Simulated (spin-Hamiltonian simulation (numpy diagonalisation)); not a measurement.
# Magnetometry of isolated spins: tetrahedral Co²⁺

Computed from a spin Hamiltonian for tetrahedral Co²⁺ in a powder, as isolated centres without exchange between them. Spin S = 3/2; g = 2.1690, 2.1775 and 2.1896 along x, y and z; no zero-field splitting. χ is taken as moment over field at 0.5 T.

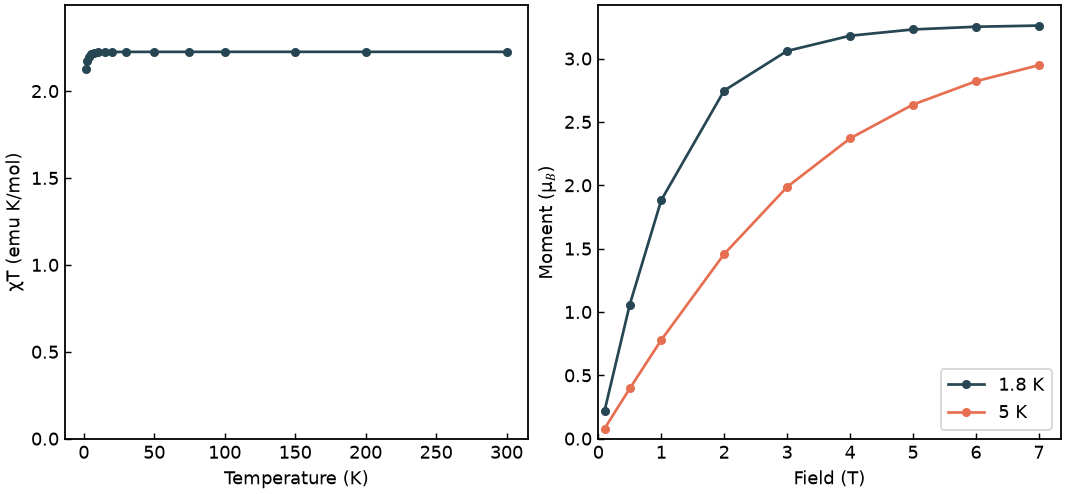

At 300 K χT is 2.226 emu K/mol, an effective moment of 4.22 μ_B. Free spins with S = 3/2 and these g values give the same: N_A μ_B² g² S(S + 1)/3k_B = 2.226. On cooling to 1.8 K it falls by 4.4 %. The field of 0.5 T used here begins to saturate the spins at such temperatures, which accounts for it. At 1.8 K and 7 T the moment is 3.26 μ_B, close to the saturation value g S = 3.27 μ_B.
